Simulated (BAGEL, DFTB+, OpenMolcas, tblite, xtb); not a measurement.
How methods differ on C4H6O2 (SMILES O=C1CCCO1)

C4H6O2: 12 atoms, total charge 0, spin state singlet. SMILES: `O=C1CCCO1`. Geometry: relaxed at PBE0-D4/def2-TZVP. This is one conformer, not always the lowest.

```csv
atom,x (Å),y (Å),z (Å)
O,-1.4402,-0.7074,2.0696
C,-0.8669,-0.3891,1.0741
C,0.6130,-0.4796,0.7683
C,0.7830,0.4341,-0.4329
C,-0.5980,0.3604,-1.0738
O,-1.5093,0.1264,0.0009
H,0.8349,-1.5244,0.5282
H,1.1962,-0.2119,1.6474
H,0.9919,1.4556,-0.1072
H,1.5739,0.1280,-1.1174
H,-0.6763,-0.4708,-1.7821
H,-0.9023,1.2786,-1.5753
```

Each level gives the dipole moment (D). The values are calculated.

```
                                                          level            kind     program  value (D)   CPU time
                                                          DFTB2  semi-empirical       DFTB+       3.80          -
                                                       GFN0-xTB  semi-empirical         xtb       4.42          -
                                                       GFN1-xTB  semi-empirical      tblite       5.78          -
                                                      IPEA1-xTB  semi-empirical      tblite       5.28          -
                                              HF/ANO-R0 (sfX2C)    Hartree–Fock  OpenMolcas       2.24      6.5 s
                       HF/STO-3G (density fitting with AutoAux)    Hartree–Fock       BAGEL       3.40          -
                                                   HF/ANO-S-VDZ    Hartree–Fock  OpenMolcas       6.20      3.2 s
HF/6-31G* (density fitting with svp-jkfit, spherical functions)    Hartree–Fock       BAGEL       5.09          -
                   HF/def2-SVP (density fitting with svp-jkfit)    Hartree–Fock       BAGEL       5.14          -
```

The values span 2.24 to 6.20 D. Magnitudes only. Sets without polarisation functions give poor dipoles. CPU times are rough (shared hosts).

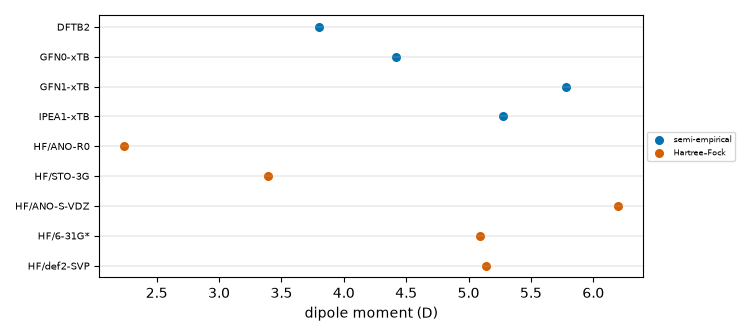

The values of the table, level by level.

Wall time of the runs with 12 atoms in the input: OpenMolcas (2 runs), 3.3 to 6.9 s each. They ran on one thread. Each time covers all that its run computed. The machines were shared, so the times are rough.
